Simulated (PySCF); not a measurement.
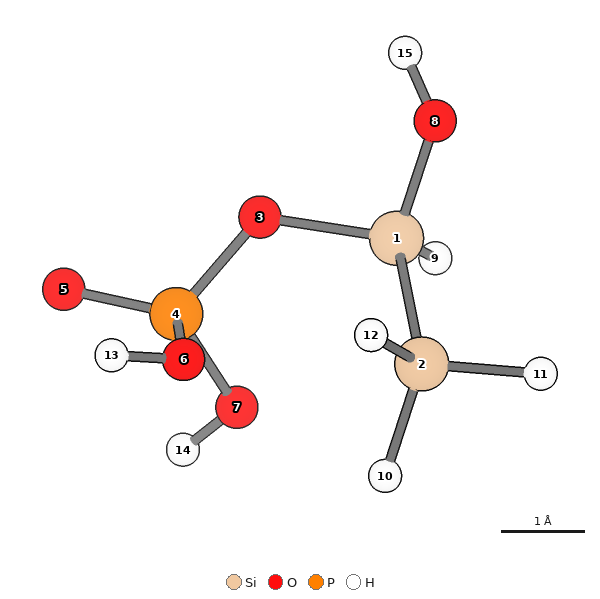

*The input geometry (ball-and-stick view, seen at a tilt; atoms are numbered from 1 in the order of the input).*

Bond lengths as drawn: H–O 0.96 to 0.97 Å, H–Si 1.47 to 1.50 Å, O–P 1.47 to 1.61 Å, O–Si 1.60 to 1.71 Å and Si–Si 2.28 Å.

# Geometry relaxation of Si2PH7O5 (part 1 of 3)

- system: Si2PH7O5
- method: PBE0-D3(BJ)/def2-SVP geometry optimisation, gas phase (PySCF 2.14.0)

The input
```
{"job": {"xc": "PBE0", "basis": "def2-SVP", "d3": "d3bj", "grid": 2, "kind": "geom", "shake": 0.01}, "charge": 0, "multiplicity": 1}
Si    -0.466758    -1.311857     0.359409
Si     1.483006    -0.523471     1.230819
O     -0.966507    -0.378348    -0.983924
P     -0.752418     1.167535    -1.007597
O     -1.377949     1.889073    -2.130718
O      0.798974     1.388566    -0.882895
O     -1.306894     1.606692     0.438263
O     -0.189176    -2.736986    -0.305954
H     -1.738812    -1.316342     1.145018
H      1.386249     0.817380     1.832480
H      1.894533    -1.415977     2.335077
H      2.617466    -0.495772     0.289782
H      1.079043     1.895943    -1.644443
H     -1.748018     2.469967     0.376256
H     -0.723663    -3.081776    -1.036902
```

The first line tells a small driver script what to run in PySCF; the rest is the geometry in Å.

Machine: 1 CPU thread, shared host.

Run as:
```bash
OMP_NUM_THREADS=1 python <driver script> task.json out
```

Log
```
step   0  E = -1299.49464607  max force = 0.047963
step   1  E = -1299.50648031  max force = 0.015545
step   2  E = -1299.50831914  max force = 0.007491
step   3  E = -1299.50892468  max force = 0.002798
step   4  E = -1299.50914504  max force = 0.002256
step   5  E = -1299.50941926  max force = 0.003668
step   6  E = -1299.50956591  max force = 0.002473
step   7  E = -1299.50970053  max force = 0.001704
step   8  E = -1299.50980226  max force = 0.001851
step   9  E = -1299.50990394  max force = 0.002748
step  10  E = -1299.50996651  max force = 0.002010
step  11  E = -1299.51002378  max force = 0.000787
step  12  E = -1299.51006161  max force = 0.001001
step  13  E = -1299.51009742  max force = 0.001847
step  14  E = -1299.51013592  max force = 0.001967
step  15  E = -1299.51017739  max force = 0.001286
step  16  E = -1299.51021592  max force = 0.000761
step  17  E = -1299.51025076  max force = 0.000789
step  18  E = -1299.51030043  max force = 0.001361
step  19  E = -1299.51046024  max force = 0.003221
step  20  E = -1299.50985801  max force = 0.008789
step  21  E = -1299.51051235  max force = 0.005484
step  22  E = -1299.51074435  max force = 0.002612
step  23  E = -1299.51098843  max force = 0.001845
step  24  E = -1299.51081305  max force = 0.002982
step  25  E = -1299.51125955  max force = 0.002727
step  26  E = -1299.51135299  max force = 0.000900
step  27  E = -1299.51141785  max force = 0.000492
step  28  E = -1299.51150324  max force = 0.001258
step  29  E = -1299.51155843  max force = 0.000994
step  30  E = -1299.51159528  max force = 0.000798
step  31  E = -1299.51160905  max force = 0.000601
step  32  E = -1299.51162245  max force = 0.000323
optimisation converged
```

Trajectory as extended XYZ (Å, eV, eV/Å), 33 frames, from step=0 to step=32
```
15
Properties=species:S:1:pos:R:3:forces:R:3 step=0 energy=-35361.05045
Si   -0.4668   -1.3119    0.3594   -1.6747   0.7754  -0.0676
Si    1.4830   -0.5235    1.2308    0.8596   0.2607   0.6854
O    -0.9665   -0.3784   -0.9839    0.4222  -0.2934   0.2513
P    -0.7524    1.1675   -1.0076   -2.4664   1.0854  -0.9191
O    -1.3780    1.8891   -2.1307    0.1839   0.1044  -0.1133
O     0.7990    1.3886   -0.8829    1.4351  -0.0236   0.3151
O    -1.3069    1.6067    0.4383   -0.1246   0.2426   0.3031
O    -0.1892   -2.7370   -0.3059    0.4995  -2.1509  -0.8939
H    -1.7388   -1.3163    1.1450    0.3143  -0.0256   0.3935
H     1.3862    0.8174    1.8325   -0.2404   0.3258   0.1092
H     1.8945   -1.4160    2.3351   -0.0136  -0.3663   0.2735
H     2.6175   -0.4958    0.2898    0.0933  -0.1368  -0.4148
H     1.0790    1.8959   -1.6444    0.4065   0.2643  -0.3862
H    -1.7480    2.4700    0.3763    0.1468  -0.2828   0.0545
H    -0.7237   -3.0818   -1.0369    0.1585   0.2210   0.4092
15
Properties=species:S:1:pos:R:3:forces:R:3 step=1 energy=-35361.37247
Si   -0.4609   -1.3383    0.3776   -0.7993   0.4103  -0.6900
Si    1.5236   -0.5992    1.3088    0.3773   0.0662   0.3784
O    -0.9569   -0.3309   -0.9373    0.4427   0.1651   0.3936
P    -0.8059    1.2453   -1.0559   -0.4381  -0.0419  -0.1620
O    -1.4486    1.9051   -2.2043    0.0236   0.0005  -0.0771
O     0.7865    1.4943   -0.9637    0.0946  -0.0383   0.0245
O    -1.3333    1.7201    0.3931    0.0556  -0.0655   0.0330
O    -0.1499   -2.7920   -0.3117    0.3415  -0.4267   0.0043
H    -1.6916   -1.3556    1.2204    0.1662  -0.0786   0.2016
H     1.3910    0.7354    1.9474   -0.1061   0.1216  -0.0033
H     1.9071   -1.5594    2.3854   -0.0284  -0.1145   0.0528
H     2.6296   -0.5715    0.3174   -0.0099  -0.0351  -0.1671
H     1.0818    1.9732   -1.7489    0.0399  -0.0256   0.0025
H    -1.7918    2.5659    0.3205   -0.0016   0.0471   0.0299
H    -0.6915   -3.1175   -1.0339   -0.1580   0.0155  -0.0209
15
Properties=species:S:1:pos:R:3:forces:R:3 step=2 energy=-35361.42251
Si   -0.4568   -1.3338    0.3619   -0.3103   0.2766  -0.3852
Si    1.5392   -0.6163    1.3369    0.1270   0.0118   0.1536
O    -0.9478   -0.3055   -0.9298    0.1659  -0.0727   0.3789
P    -0.8263    1.2691   -1.0709   -0.0732  -0.0076  -0.0860
O    -1.4646    1.9059   -2.2355   -0.0073  -0.0327   0.0404
O     0.7694    1.5107   -0.9790    0.0556   0.0604  -0.0030
O    -1.3433    1.7561    0.3785   -0.0213  -0.0378  -0.0720
O    -0.1324   -2.7952   -0.3240    0.1633  -0.1809  -0.0769
H    -1.6457   -1.3886    1.2591    0.0382  -0.0143   0.0630
H     1.3810    0.7144    1.9932   -0.0289   0.0039  -0.0319
H     1.9095   -1.6155    2.3908   -0.0264   0.0047  -0.0245
H     2.6290   -0.5723    0.3197   -0.0271  -0.0058  -0.0244
H     1.0786    1.9667   -1.7724    0.0200  -0.0238   0.0131
H    -1.7973    2.6054    0.3093    0.0173   0.0112   0.0258
H    -0.7034   -3.1264   -1.0231   -0.0929   0.0070   0.0293
15
Properties=species:S:1:pos:R:3:forces:R:3 step=3 energy=-35361.43899
Si   -0.4482   -1.3320    0.3516    0.0390   0.0087  -0.0363
Si    1.5592   -0.6370    1.3466   -0.0627  -0.0246  -0.0301
O    -0.9281   -0.2895   -0.9116    0.0516  -0.0482   0.1439
P    -0.8282    1.2830   -1.0784    0.0228   0.0747   0.0023
O    -1.4639    1.8874   -2.2606    0.0170  -0.0251   0.0076
O     0.7638    1.5544   -0.9616   -0.0529   0.0137   0.0073
O    -1.3758    1.7761    0.3561   -0.0251  -0.0114  -0.0402
O    -0.1330   -2.8011   -0.3397    0.0326   0.0124  -0.0822
H    -1.6061   -1.4003    1.2881   -0.0320   0.0116  -0.0225
H     1.3896    0.6934    2.0024    0.0120  -0.0151  -0.0138
H     1.9165   -1.6534    2.3868    0.0039   0.0264  -0.0086
H     2.6347   -0.5893    0.3131    0.0074   0.0096   0.0269
H     1.0901    1.9915   -1.7582   -0.0031  -0.0208  -0.0107
H    -1.8320    2.6239    0.2810    0.0312  -0.0029   0.0059
H    -0.7493   -3.1325   -1.0008   -0.0417  -0.0089   0.0507
15
Properties=species:S:1:pos:R:3:forces:R:3 step=4 energy=-35361.44498
Si   -0.4403   -1.3360    0.3482    0.1160  -0.1118   0.0756
Si    1.5699   -0.6509    1.3468   -0.0847  -0.0298  -0.0720
O    -0.9156   -0.2798   -0.8939   -0.0391   0.0369   0.0287
P    -0.8293    1.2919   -1.0759    0.0588   0.0232   0.0018
O    -1.4510    1.8719   -2.2771    0.0024  -0.0025  -0.0013
O     0.7584    1.5760   -0.9395   -0.0357   0.0338   0.0199
O    -1.4014    1.7957    0.3439   -0.0185  -0.0309  -0.0316
O    -0.1380   -2.8029   -0.3597   -0.0032   0.0820  -0.0484
H    -1.5910   -1.4089    1.2944   -0.0345   0.0099  -0.0344
H     1.3958    0.6778    2.0033    0.0116  -0.0053   0.0001
H     1.9280   -1.6693    2.3828    0.0131   0.0155   0.0081
H     2.6446   -0.5948    0.3131    0.0150   0.0075   0.0259
H     1.0970    1.9907   -1.7428   -0.0017  -0.0185  -0.0173
H    -1.8486    2.6469    0.2584    0.0224   0.0104  -0.0015
H    -0.7894   -3.1335   -0.9872   -0.0220  -0.0204   0.0464
15
Properties=species:S:1:pos:R:3:forces:R:3 step=5 energy=-35361.45244
Si   -0.4289   -1.3455    0.3460    0.1326  -0.1886   0.1322
Si    1.5876   -0.6804    1.3384   -0.0494  -0.0117  -0.0607
O    -0.8961   -0.2604   -0.8625   -0.1004   0.1408  -0.1087
P    -0.8246    1.3089   -1.0732    0.0412  -0.0819   0.0074
O    -1.4097    1.8485   -2.3105    0.0026   0.0188  -0.0190
O     0.7509    1.6234   -0.8848    0.0071   0.0434   0.0212
O    -1.4560    1.8284    0.3122   -0.0264  -0.0160   0.0200
O    -0.1582   -2.8055   -0.3928   -0.0354   0.1304   0.0058
H    -1.5734   -1.4201    1.3011   -0.0200   0.0018  -0.0334
H     1.4113    0.6473    1.9957    0.0024   0.0023   0.0124
H     1.9537   -1.6953    2.3734    0.0110  -0.0011   0.0140
H     2.6652   -0.6114    0.3088    0.0092  -0.0015   0.0074
H     1.1192    1.9916   -1.6975    0.0040  -0.0195  -0.0205
H    -1.8796    2.6888    0.2044    0.0148   0.0197  -0.0054
H    -0.8722   -3.1436   -0.9441    0.0067  -0.0369   0.0273
15
Properties=species:S:1:pos:R:3:forces:R:3 step=6 energy=-35361.45644
Si   -0.4286   -1.3533    0.3441    0.0807  -0.1272   0.0797
Si    1.5900   -0.6949    1.3267    0.0054   0.0129  -0.0154
O    -0.8933   -0.2462   -0.8453   -0.1122   0.1230  -0.1005
P    -0.8181    1.3204   -1.0685    0.0227  -0.1041  -0.0132
O    -1.3691    1.8439   -2.3282   -0.0060   0.0226  -0.0154
O     0.7504    1.6438   -0.8437    0.0384   0.0504   0.0273
O    -1.4867    1.8527    0.2934   -0.0204  -0.0172   0.0292
O    -0.1737   -2.8050   -0.4141   -0.0356   0.0994   0.0193
H    -1.5730   -1.4319    1.2991   -0.0078  -0.0044  -0.0205
H     1.4103    0.6306    1.9878   -0.0032   0.0022   0.0135
H     1.9688   -1.7058    2.3609    0.0030  -0.0114   0.0089
H     2.6686   -0.6139    0.2989   -0.0007  -0.0088  -0.0074
H     1.1436    1.9717   -1.6623    0.0045  -0.0195  -0.0127
H    -1.8803    2.7258    0.1732    0.0129   0.0174  -0.0058
H    -0.9197   -3.1630   -0.9073    0.0183  -0.0354   0.0130
15
Properties=species:S:1:pos:R:3:forces:R:3 step=7 energy=-35361.46010
Si   -0.4372   -1.3596    0.3394    0.0068   0.0024  -0.0053
Si    1.5823   -0.7006    1.3122    0.0507   0.0326   0.0358
O    -0.9056   -0.2315   -0.8341   -0.0876   0.0213  -0.0463
P    -0.8101    1.3316   -1.0631   -0.0027  -0.0604  -0.0198
O    -1.3283    1.8540   -2.3374   -0.0030   0.0055  -0.0031
O     0.7554    1.6504   -0.8064    0.0438   0.0397   0.0156
O    -1.5020    1.8761    0.2819   -0.0139  -0.0047   0.0232
O    -0.1871   -2.8005   -0.4351   -0.0113   0.0252   0.0109
H    -1.5839   -1.4492    1.2901    0.0026  -0.0072  -0.0026
H     1.3969    0.6190    1.9841   -0.0036  -0.0023   0.0078
H     1.9770   -1.7116    2.3414   -0.0075  -0.0158  -0.0031
H     2.6585   -0.6050    0.2831   -0.0094  -0.0129  -0.0152
H     1.1743    1.9296   -1.6307    0.0087  -0.0157  -0.0022
H    -1.8503    2.7679    0.1578    0.0101   0.0108   0.0032
H    -0.9510   -3.1956   -0.8685    0.0164  -0.0185   0.0012
15
Properties=species:S:1:pos:R:3:forces:R:3 step=8 energy=-35361.46287
Si   -0.4499   -1.3600    0.3338   -0.0335   0.0952  -0.0502
Si    1.5675   -0.6937    1.3070    0.0510   0.0277   0.0474
O    -0.9306   -0.2228   -0.8316   -0.0603  -0.0682   0.0178
P    -0.8076    1.3371   -1.0593   -0.0013   0.0204  -0.0224
O    -1.3151    1.8696   -2.3341   -0.0007  -0.0125   0.0087
O     0.7631    1.6364   -0.8004    0.0200   0.0215   0.0080
O    -1.4897    1.8933    0.2866    0.0025  -0.0065  -0.0012
O    -0.1867   -2.7911   -0.4495    0.0249  -0.0357  -0.0070
H    -1.5989   -1.4682    1.2790    0.0049  -0.0050   0.0086
H     1.3758    0.6162    1.9961   -0.0003  -0.0027  -0.0007
H     1.9717   -1.7136    2.3244   -0.0131  -0.0124  -0.0097
H     2.6397   -0.5839    0.2752   -0.0098  -0.0110  -0.0107
H     1.1932    1.8759   -1.6316    0.0061  -0.0129   0.0056
H    -1.7952    2.8019    0.1702    0.0086   0.0017   0.0091
H    -0.9479   -3.2223   -0.8511    0.0010   0.0004  -0.0033
15
Properties=species:S:1:pos:R:3:forces:R:3 step=9 energy=-35361.46563
Si   -0.4686   -1.3546    0.3260   -0.0429   0.1413  -0.0544
Si    1.5434   -0.6755    1.3077    0.0181   0.0039   0.0284
O    -0.9729   -0.2152   -0.8316   -0.0343  -0.1315   0.0623
P    -0.8090    1.3404   -1.0569    0.0190   0.0945  -0.0081
O    -1.3188    1.8905   -2.3232    0.0059  -0.0257   0.0204
O     0.7733    1.6024   -0.8149   -0.0222   0.0051  -0.0076
O    -1.4529    1.9100    0.3030    0.0087  -0.0045  -0.0294
O    -0.1750   -2.7736   -0.4654    0.0591  -0.0766  -0.0246
H    -1.6185   -1.4926    1.2656    0.0041  -0.0038   0.0121
H     1.3442    0.6198    2.0215    0.0061   0.0002  -0.0104
H     1.9518   -1.7138    2.3054   -0.0129  -0.0026  -0.0075
H     2.6112   -0.5493    0.2735   -0.0018  -0.0063   0.0024
H     1.2074    1.7944   -1.6564    0.0075  -0.0087   0.0069
H    -1.7037    2.8375    0.2052    0.0050  -0.0039   0.0148
H    -0.9227   -3.2456   -0.8448   -0.0194   0.0185  -0.0052
15
Properties=species:S:1:pos:R:3:forces:R:3 step=10 energy=-35361.46734
Si   -0.4793   -1.3470    0.3213   -0.0200   0.1034  -0.0262
Si    1.5287   -0.6627    1.3131   -0.0164  -0.0147   0.0008
O    -1.0047   -0.2115   -0.8300   -0.0219  -0.1027   0.0619
P    -0.8141    1.3416   -1.0569    0.0381   0.0970   0.0015
O    -1.3323    1.8999   -2.3158    0.0039  -0.0196   0.0143
O     0.7762    1.5769   -0.8351   -0.0413  -0.0018  -0.0087
O    -1.4240    1.9204    0.3146    0.0046  -0.0085  -0.0348
O    -0.1607   -2.7584   -0.4755    0.0567  -0.0663  -0.0223
H    -1.6270   -1.5076    1.2600    0.0033  -0.0058   0.0087
H     1.3283    0.6246    2.0404    0.0101   0.0042  -0.0131
H     1.9304   -1.7152    2.2986   -0.0081   0.0056   0.0003
H     2.5973   -0.5315    0.2808    0.0063  -0.0019   0.0092
H     1.2094    1.7362   -1.6838    0.0037  -0.0067   0.0039
H    -1.6397    2.8581    0.2321    0.0046  -0.0050   0.0105
H    -0.8994   -3.2489   -0.8488   -0.0238   0.0229  -0.0061
15
Properties=species:S:1:pos:R:3:forces:R:3 step=11 energy=-35361.46889
Si   -0.4852   -1.3382    0.3186    0.0179   0.0173   0.0100
Si    1.5197   -0.6531    1.3188   -0.0405  -0.0202  -0.0225
O    -1.0332   -0.2091   -0.8247   -0.0158  -0.0221   0.0295
P    -0.8223    1.3422   -1.0582    0.0383   0.0400   0.0097
O    -1.3486    1.9015   -2.3127    0.0017  -0.0040   0.0013
O     0.7732    1.5564   -0.8533   -0.0342  -0.0009  -0.0057
O    -1.4044    1.9293    0.3209   -0.0061  -0.0050  -0.0194
O    -0.1448   -2.7433   -0.4848    0.0259  -0.0274  -0.0050
H    -1.6274   -1.5198    1.2605    0.0033  -0.0099   0.0023
H     1.3243    0.6326    2.0497    0.0103   0.0069  -0.0103
H     1.9071   -1.7147    2.3001   -0.0008   0.0106   0.0097
H     2.5943   -0.5269    0.2924    0.0108   0.0007   0.0091
H     1.2067    1.6833   -1.7072    0.0008  -0.0034  -0.0027
H    -1.5902    2.8744    0.2518    0.0036  -0.0005   0.0025
H    -0.8800   -3.2399   -0.8572   -0.0151   0.0178  -0.0085
15
Properties=species:S:1:pos:R:3:forces:R:3 step=12 energy=-35361.46992
Si   -0.4855   -1.3350    0.3195    0.0372  -0.0475   0.0192
Si    1.5166   -0.6477    1.3216   -0.0304  -0.0105  -0.0224
O    -1.0501   -0.2092   -0.8162   -0.0152   0.0514   0.0066
P    -0.8296    1.3413   -1.0578    0.0195  -0.0202   0.0024
O    -1.3602    1.8958   -2.3121   -0.0023   0.0080  -0.0100
O     0.7677    1.5455   -0.8630   -0.0082   0.0009   0.0023
O    -1.3983    1.9364    0.3225   -0.0093  -0.0049   0.0006
O    -0.1334   -2.7348   -0.4919   -0.0072   0.0090   0.0124
H    -1.6218   -1.5315    1.2657    0.0033  -0.0114  -0.0019
H     1.3270    0.6429    2.0450    0.0043   0.0070  -0.0059
H     1.8930   -1.7070    2.3096    0.0029   0.0100   0.0130
H     2.5986   -0.5313    0.3018    0.0074  -0.0016   0.0042
H     1.2016    1.6501   -1.7197   -0.0032  -0.0005  -0.0053
H    -1.5663    2.8851    0.2588    0.0026   0.0024  -0.0049
H    -0.8702   -3.2260   -0.8692   -0.0014   0.0078  -0.0104
15
Properties=species:S:1:pos:R:3:forces:R:3 step=13 energy=-35361.47090
Si   -0.4845   -1.3361    0.3229    0.0365  -0.0813   0.0037
Si    1.5127   -0.6398    1.3238    0.0000   0.0053  -0.0062
O    -1.0677   -0.2103   -0.8021   -0.0124   0.0950  -0.0027
P    -0.8372    1.3383   -1.0551   -0.0111  -0.0719  -0.0103
O    -1.3729    1.8868   -2.3097   -0.0023   0.0137  -0.0141
O     0.7620    1.5324   -0.8725    0.0223   0.0017   0.0063
O    -1.3918    1.9445    0.3251   -0.0100   0.0017   0.0191
O    -0.1216   -2.7273   -0.5014   -0.0334   0.0364   0.0247
H    -1.6139   -1.5514    1.2732    0.0029  -0.0103  -0.0040
H     1.3259    0.6599    2.0314   -0.0049   0.0049  -0.0023
H     1.8819   -1.6876    2.3267    0.0036   0.0069   0.0114
H     2.6031   -0.5355    0.3113    0.0006  -0.0070  -0.0022
H     1.1937    1.6132   -1.7329   -0.0040   0.0037  -0.0052
H    -1.5406    2.8964    0.2633   -0.0003   0.0047  -0.0079
H    -0.8599   -3.2088   -0.8892    0.0125  -0.0035  -0.0104
15
Properties=species:S:1:pos:R:3:forces:R:3 step=14 energy=-35361.47194
Si   -0.4825   -1.3417    0.3288    0.0208  -0.0797  -0.0248
Si    1.5073   -0.6281    1.3282    0.0319   0.0196   0.0152
O    -1.0896   -0.2115   -0.7797   -0.0057   0.1011   0.0060
P    -0.8468    1.3328   -1.0499   -0.0367  -0.0887  -0.0250
O    -1.3909    1.8736   -2.3043   -0.0013   0.0122  -0.0120
O     0.7556    1.5146   -0.8871    0.0441  -0.0050   0.0093
O    -1.3804    1.9567    0.3301   -0.0052   0.0070   0.0283
O    -0.1068   -2.7182   -0.5154   -0.0449   0.0485   0.0275
H    -1.6036   -1.5836    1.2823    0.0012  -0.0066  -0.0037
H     1.3170    0.6838    2.0122   -0.0129   0.0016  -0.0007
H     1.8723   -1.6561    2.3531    0.0016   0.0028   0.0056
H     2.6063   -0.5382    0.3234   -0.0061  -0.0117  -0.0074
H     1.1802    1.5677   -1.7533   -0.0051   0.0087  -0.0022
H    -1.5056    2.9120    0.2660   -0.0040   0.0024  -0.0088
H    -0.8433   -3.1891   -0.9196    0.0225  -0.0124  -0.0073
15
Properties=species:S:1:pos:R:3:forces:R:3 step=15 energy=-35361.47307
Si   -0.4801   -1.3505    0.3364   -0.0008  -0.0439  -0.0447
Si    1.5007   -0.6127    1.3352    0.0453   0.0244   0.0284
O    -1.1149   -0.2121   -0.7499   -0.0026   0.0623   0.0214
P    -0.8578    1.3253   -1.0428   -0.0419  -0.0661  -0.0273
O    -1.4132    1.8574   -2.2961    0.0025   0.0057  -0.0046
O     0.7491    1.4911   -0.9057    0.0445  -0.0141   0.0061
O    -1.3640    1.9723    0.3369    0.0034   0.0132   0.0223
O    -0.0887   -2.7064   -0.5327   -0.0348   0.0390   0.0177
H    -1.5917   -1.6253    1.2915   -0.0012  -0.0023  -0.0030
H     1.2992    0.7124    1.9901   -0.0143  -0.0017  -0.0003
H     1.8643   -1.6154    2.3858   -0.0012  -0.0012  -0.0012
H     2.6067   -0.5385    0.3369   -0.0089  -0.0124  -0.0085
H     1.1616    1.5167   -1.7791   -0.0033   0.0139   0.0010
H    -1.4637    2.9302    0.2658   -0.0089  -0.0006  -0.0060
H    -0.8185   -3.1697   -0.9576    0.0223  -0.0161  -0.0012
```

Time and hardware: the PBE0-D3(BJ)/def2-SVP geometry optimisation behind this (15 atoms in its input) took 9 min on one thread of Arm Neoverse V2, with a peak memory of 0.81 GiB. The machine was shared with other jobs, which can slow a run.
